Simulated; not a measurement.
# Single-point calculation, with input and output: TiBr2

- system: TiBr2 (P6/mmm, 3 atoms in the cell)
- method: DFT, PBE, plane waves, PAW

The structure was made by swapping elements on the sites of another compound; it need not be a known phase. The run did not end well. Figures and captions count atoms from 1; the log counts them from 0 in places.

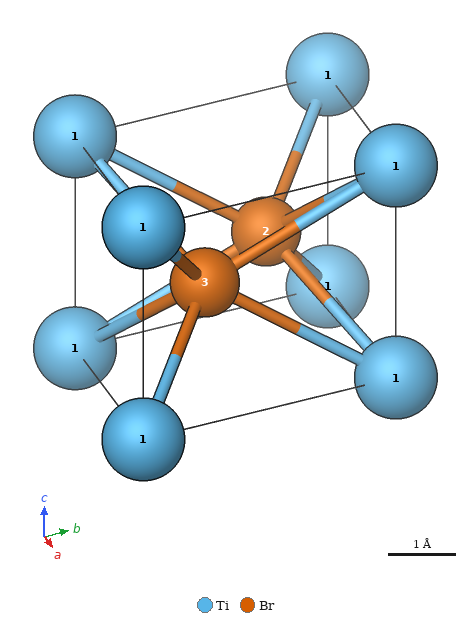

**Figure 1.** The structure as given in the input (ball-and-stick view of the cell of the calculation, seen slightly off an axis; atoms are numbered from 1 in the order of the input).

**The input**
```yaml
crystal:
  lattice:
    - [5.1060086592, 0.0, 0.0]
    - [-2.5530043296, 4.4219332108, 0.0]
    - [0.0, 0.0, 3.3302328051]
  atoms:
    - { symbol: Ti, position: [0.0, 0.0, 0.0], spin: 2.14 }
    - { symbol: Br, position: [0.3333333333, 0.6666666667, 0.5], spin: -0.12 }
    - { symbol: Br, position: [0.6666666667, 0.3333333333, 0.5], spin: -0.12 }
basis:
  ecutwfc: 420
kpoints:
  mp_grid: { grid: [12, 11, 15] }
hamiltonian:
  xc: pbe
scf:
  occupations: { method: gaussian, width: 0.1 }
  max_iter: 100
output:
  forces: true
  eigenvalues: true
  stress: true
magnetization:
  spin_polarized: true
```

Machine: 1 thread of Arm Neoverse V2, 24 GiB of memory available, shared host.

Command:
```bash
dft run input.yaml --threads 1 --pin off --max-ram 2560MiB --backend cpu --events-out ev --progress --plain --runs-dir out
```

**The program's output**
```
Warning: crystal.symmetry: narrowed to the stabiliser of the k-point mesh — unitary ops 24 → 4; excluded 20 operations that carry a point of the 12×11×15 mesh (shift [0, 0, 0]) off the mesh (the run samples exactly the mesh kpoints.mp_grid names, as under crystal.symmetry.detect: false, and its converged state has the mesh's symmetry, not the crystal's; ε∞, the Born charges and the force constants of a linear response (`dielectric:` by the response, `phonons.method: dfpt`) are averaged over those of the crystal's operations that the state keeps within a tolerance, where `mesh_tensors`, `unaveraged_element` or `gamma_mean_max_change_ev_ang2` stands beside them; a row that `dielectric.field_direction` solves alone is averaged likewise, with nothing beside; a Γ-centred mesh of equal divisions is mapped onto itself by every operation and keeps the whole group, as does a half-shifted one under kpoints.further_shifts: images)
Warning: where an SCF of this run starts from atoms to list the orders of its open shells, Ti (site 0, from 0) starts with 2.00 μB on its 3d shell, in the place of the 2.14 μB that the deck gives it: its open shells can hold no more by Hund's first rule. To start from spheres of the given moment, type scf.initial_density.shell_occupations: []
Engine: dft, aarch64-unknown-linux-gnu
Pseudopotentials: kind: paw
Pseudopotential: Ti, paw, valence charge 12, recommended cutoff 420 eV (normal), Ti.paw
Pseudopotential: Br, paw, valence charge 7, recommended cutoff 420 eV (normal), Br.paw
Functional definition: PBE
  parameter kappa = 0.804
  parameter beta = 0.06672455060314922
  exchange = pbe_x(kappa = kappa, mu = beta*pi^2/3)
  correlation = pbe_c(beta = beta)
Crystal: 3 atoms, lattice volume = 75.191 Å³
Basis set: ecut = 420 eV, 1457 PW (Γ), exchange–correlation on 72×72×48 points (8 copies of the dense FFT grid, shifted against one another)
Bands: 19, of which v1, the nominal top of the filled ones, is band 13 counted from 1 (12 counted from 0)
Symmetry: 4 space group operations
k-points: 536 of 1980
Non-local potential: Ti, projectors of the file, l = 0: 3, l = 1: 2, l = 2: 3, l = 3: 1
Non-local potential: Br, projectors of the file, l = 0: 2, l = 1: 2, l = 2: 2
PAW form: soft (Blöchl's): semilocal exchange-correlation on the pseudo side does not see the compensation charge
PAW one-centre angular grid: Ti, 590 points (default); XC on 64 Gauss nodes
PAW one-centre angular grid: Br, 110 points (default); XC on 64 Gauss nodes
Initial density: superposition of atomic densities (chi_scale 0.1, normalization cell, long waves kept (reshape's long-wave potential 0.00 eV rms))
Starting moments: Σ|m| = 2.38 μB on 3 of 3 sites
Initial wavefunctions: pseudopotential atomic-orbital guess
Functional: x = pbe(κ = 0.804, μ = 0.2195149727645171), c = pbe(β = 0.06672455060314922)
SCF iter   1: F=—  HF=-8065.874023 eV  |F-HF|=—  |Δ(HF+E_count)|=         —  Δρ=8.51e-2 (↑8.51e-2 ↓2.33e-2)  dr2=1.57e1  dr2_m=7.54e-1  M=2.522 μB ∫|m|=3.417 μB  β_m=0.30  ethr=3.10e-3  ⟨swp⟩=5.9  Hψ=98761  notcnv=0
Mixer restart at iter 1: flushing history
preconditioner: auto → none  [metal: Δε(μ)=0.000 eV  Ē_g=6.946 eV  σ=0.100 eV  W_gap=0.00  n_scr=8 (ndim 8)  ℏωp=18.2 eV  f_vac=0.000  D(μ)=6.77/eV (n_scr^D=82)  sad-step TF]
SCF iter   2: F=—  HF=-8065.604678 eV  |F-HF|=—  |Δ(HF+E_count)|=   2.69e-1  Δρ=3.33e-2 (↑3.33e-2 ↓1.85e-2)  dr2=4.93e0  dr2_m=4.85e-2  M=2.190 μB ∫|m|=3.042 μB  β_m=0.42  ethr=3.10e-3  ⟨swp⟩=3.0  Hψ=51676  notcnv=0  defer=626
SCF iter   3: F=—  HF=-8064.531269 eV  |F-HF|=—  |Δ(HF+E_count)|=    1.07e0  Δρ=2.65e-2 (↑2.65e-2 ↓8.41e-3)  dr2=4.27e-1  dr2_m=1.61e-1  M=1.935 μB ∫|m|=2.378 μB  β_m=0.45  ethr=3.10e-3  ⟨swp⟩=3.0  Hψ=50564  notcnv=0  defer=601
SCF iter   4: F=—  HF=-8064.957863 eV  |F-HF|=—  |Δ(HF+E_count)|=   4.27e-1  Δρ=1.60e-2 (↑1.60e-2 ↓4.21e-3)  dr2=2.23e-1  dr2_m=5.64e-2  M=1.953 μB ∫|m|=2.361 μB  β_m=0.72  ethr=1.64e-3  ⟨swp⟩=2.6  Hψ=37573  notcnv=0  defer=598
SCF iter   5: F=—  HF=-8065.158534 eV  |F-HF|=—  |Δ(HF+E_count)|=   2.01e-1  Δρ=3.18e-3 (↑3.18e-3 ↓1.20e-3)  dr2=1.10e-2  dr2_m=2.07e-3  M=1.975 μB ∫|m|=2.430 μB  β_m=0.86  ethr=8.56e-4  ⟨swp⟩=3.1  Hψ=42314  notcnv=0  defer=597
SCF iter   6: F=—  HF=-8065.167471 eV  |F-HF|=—  |Δ(HF+E_count)|=   8.94e-3  Δρ=2.05e-3 (↑2.05e-3 ↓3.31e-4)  dr2=6.03e-3  dr2_m=6.85e-4  M=1.982 μB ∫|m|=2.481 μB  β_m=0.93  ethr=4.21e-5  ⟨swp⟩=2.0  Hψ=41151  notcnv=0  defer=597
SCF iter   7: F=—  HF=-8065.167544 eV  |F-HF|=—  |Δ(HF+E_count)|=   7.29e-5  Δρ=4.29e-4 (↑4.29e-4 ↓1.22e-4)  dr2=1.99e-4  dr2_m=3.49e-5  M=1.981 μB ∫|m|=2.461 μB  β_m=0.87  ethr=2.32e-5  ⟨swp⟩=1.9  Hψ=29897  notcnv=0  defer=596
SCF iter   8: F=—  HF=-8065.167596 eV  |F-HF|=—  |Δ(HF+E_count)|=   5.26e-5  Δρ=1.72e-4 (↑1.72e-4 ↓6.54e-5)  dr2=4.19e-5  dr2_m=5.40e-6  M=1.981 μB ∫|m|=2.460 μB  β_m=0.76  ethr=7.64e-7  ⟨swp⟩=2.5  Hψ=33388  notcnv=0  defer=596
SCF iter   9: F=—  HF=-8065.167590 eV  |F-HF|=—  |Δ(HF+E_count)|=   6.15e-6  Δρ=1.30e-4 (↑1.30e-4 ↓2.67e-5)  dr2=1.16e-5  dr2_m=3.17e-6  M=1.981 μB ∫|m|=2.460 μB  β_m=0.88  ethr=1.61e-7  ⟨swp⟩=2.1  Hψ=28715  notcnv=0  defer=596
SCF iter  10: F=—  HF=-8065.167601 eV  |F-HF|=—  |Δ(HF+E_count)|=   1.11e-5  Δρ=1.30e-4 (↑1.30e-4 ↓1.01e-5)  dr2=3.71e-6  dr2_m=3.14e-6  M=1.981 μB ∫|m|=2.458 μB  β_m=0.94  ethr=4.44e-8  ⟨swp⟩=2.1  Hψ=33621  notcnv=0  defer=596
SCF iter  11: F=—  HF=-8065.167610 eV  |F-HF|=—  |Δ(HF+E_count)|=         —  Δρ=1.56e-4 (↑1.56e-4 ↓6.85e-6)  dr2=3.69e-6  dr2_m=4.56e-6  M=1.981 μB ∫|m|=2.458 μB  β_m=0.94  ethr=1.43e-8  ⟨swp⟩=2.4  Hψ=32764  notcnv=0  defer=596
Mixer restart at iter 11: flushing history
SCF iter  12: F=—  HF=-8065.167625 eV  |F-HF|=—  |Δ(HF+E_count)|=         —  Δρ=1.94e-4 (↑1.94e-4 ↓8.89e-6)  dr2=5.75e-6  dr2_m=6.99e-6  M=1.981 μB ∫|m|=2.458 μB  β_m=0.94  ethr=1.42e-8  ⟨swp⟩=2.4  Hψ=34532  notcnv=0  defer=596
Mixer restart at iter 12: flushing history
SCF iter  13: F=—  HF=-8065.167648 eV  |F-HF|=—  |Δ(HF+E_count)|=         —  Δρ=2.47e-4 (↑2.47e-4 ↓1.10e-5)  dr2=1.01e-5  dr2_m=1.13e-5  M=1.981 μB ∫|m|=2.458 μB  β_m=0.94  ethr=1.42e-8  ⟨swp⟩=2.0  Hψ=33478  notcnv=0  defer=596
Mixer restart at iter 13: flushing history
SCF iter  14: F=—  HF=-8065.167683 eV  |F-HF|=—  |Δ(HF+E_count)|=         —  Δρ=3.06e-4 (↑3.06e-4 ↓1.84e-5)  dr2=1.93e-5  dr2_m=1.72e-5  M=1.981 μB ∫|m|=2.459 μB  β_m=0.94  ethr=1.42e-8  ⟨swp⟩=2.0  Hψ=35043  notcnv=0  defer=596
Mixer restart at iter 14: flushing history
SCF iter  15: F=—  HF=-8065.167738 eV  |F-HF|=—  |Δ(HF+E_count)|=         —  Δρ=4.02e-4 (↑4.02e-4 ↓3.09e-5)  dr2=5.68e-5  dr2_m=2.86e-5  M=1.981 μB ∫|m|=2.456 μB  β_m=0.94  ethr=1.42e-8  ⟨swp⟩=2.1  Hψ=35207  notcnv=0  defer=596
Mixer restart at iter 15: flushing history
SCF iter  16: F=—  HF=-8065.167832 eV  |F-HF|=—  |Δ(HF+E_count)|=   9.41e-5  Δρ=5.75e-4 (↑5.75e-4 ↓7.29e-5)  dr2=2.39e-4  dr2_m=5.30e-5  M=1.981 μB ∫|m|=2.462 μB  β_m=0.73  ethr=1.42e-8  ⟨swp⟩=3.4  Hψ=46663  notcnv=0  defer=596  recentre
SCF iter  17: F=—  HF=-8065.167835 eV  |F-HF|=—  |Δ(HF+E_count)|=   2.87e-6  Δρ=5.30e-4 (↑5.30e-4 ↓4.89e-5)  dr2=1.37e-4  dr2_m=4.84e-5  M=1.981 μB ∫|m|=2.454 μB  β_m=0.28  ethr=1.42e-8  ⟨swp⟩=3.9  Hψ=51721  notcnv=0  defer=596
SCF iter  18: F=—  HF=-8065.167727 eV  |F-HF|=—  |Δ(HF+E_count)|=   1.08e-4  Δρ=3.57e-4 (↑3.57e-4 ↓1.75e-5)  dr2=2.09e-5  dr2_m=2.37e-5  M=1.981 μB ∫|m|=2.457 μB  β_m=0.63  ethr=1.42e-8  ⟨swp⟩=2.4  Hψ=35911  notcnv=0  defer=596
SCF iter  19: F=—  HF=-8065.167605 eV  |F-HF|=—  |Δ(HF+E_count)|=   1.22e-4  Δρ=1.38e-4 (↑1.38e-4 ↓1.01e-5)  dr2=3.15e-6  dr2_m=3.56e-6  M=1.981 μB ∫|m|=2.458 μB  β_m=0.99  ethr=1.42e-8  ⟨swp⟩=2.9  Hψ=39781  notcnv=0  defer=596
SCF iter  20: F=—  HF=-8065.167583 eV  |F-HF|=—  |Δ(HF+E_count)|=   2.15e-5  Δρ=1.21e-5 (↑1.21e-5 ↓2.53e-6)  dr2=7.85e-8  dr2_m=3.28e-8  M=1.981 μB ∫|m|=2.458 μB  β_m=0.99  ethr=1.21e-8  ⟨swp⟩=2.0  Hψ=35148  notcnv=0  defer=596
```

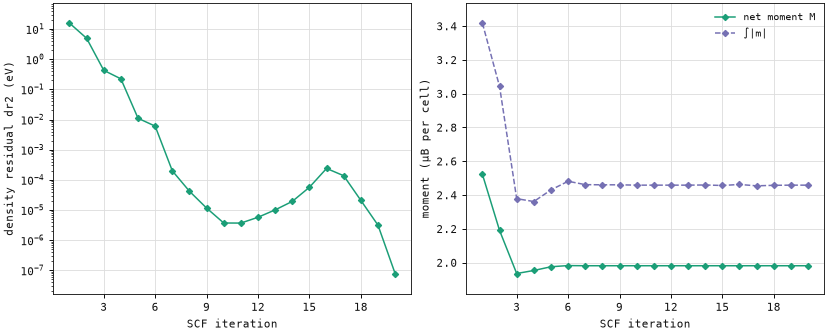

**Figure 2.** Convergence of the self-consistent field: density residual dr2 and magnetic moment against the SCF iteration. The run ended after 20 iterations. The net moment goes from 2.5 to 2.0 μB per cell.

```
Error: SIGTERM received: cancelled by the caller after 20 completed SCF iterations
```

**Outcome**

| quantity | value |
| --- | --- |
| outcome | stopped at the time limit |
| space group (tolerance 0.01 Å) | P6/mmm (191) |
| wall time | 2.2 min |
| peak memory | 1.2 GiB |

**What went wrong**

The input was spoiled on purpose: a mesh that breaks the symmetry (`kpoints.mp_grid.grid`). The mesh lacks the symmetry of the lattice, so spurious forces and shear stress can appear. The run was cut off by its time limit, so the output is incomplete. The program warns: the k-point mesh lowers the symmetry that the run can use.
